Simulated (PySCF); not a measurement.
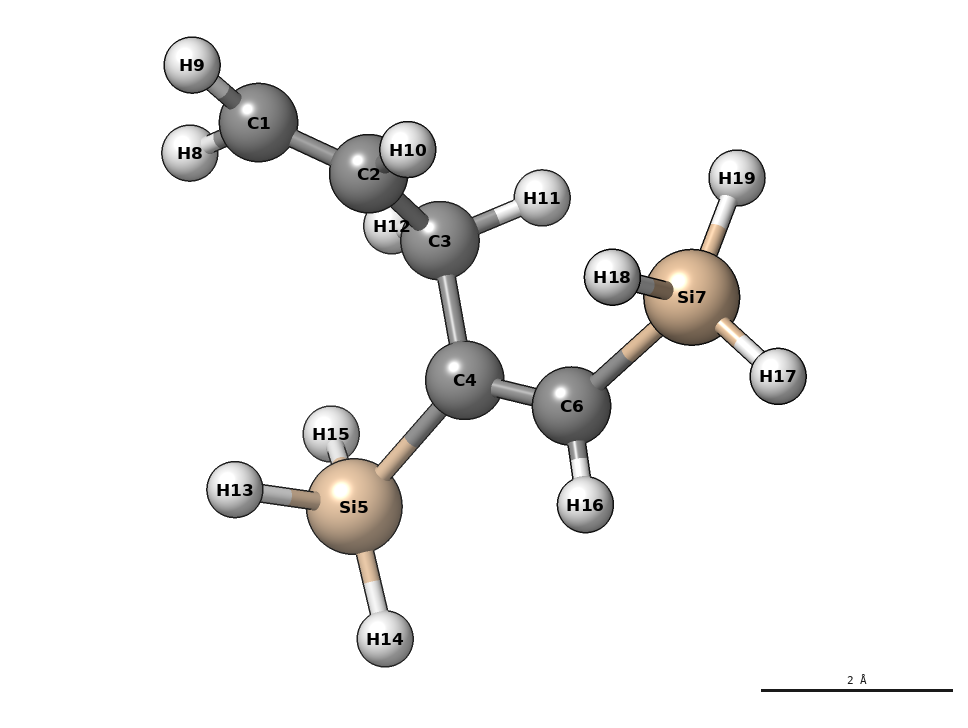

The atoms are numbered. Geometry: a frame of a GFN2-xTB molecular-dynamics simulation, not a minimum.

Give the bond lengths. Leave out bonds to hydrogen.

| bond | length (Å) | order |
| --- | --- | --- |
| C1–C2 | 1.287 | double |
| C2–C3 | 1.487 | single |
| C3–C4 | 1.533 | single |
| C4–Si5 | 1.943 | single |
| C4–C6 | 1.373 | double |
| C6–Si7 | 1.905 | single |

Time and hardware: the PBE0/pcSseg-1 NMR shielding run behind this (19 atoms in its input) took 61 s on one thread (processor not recorded).
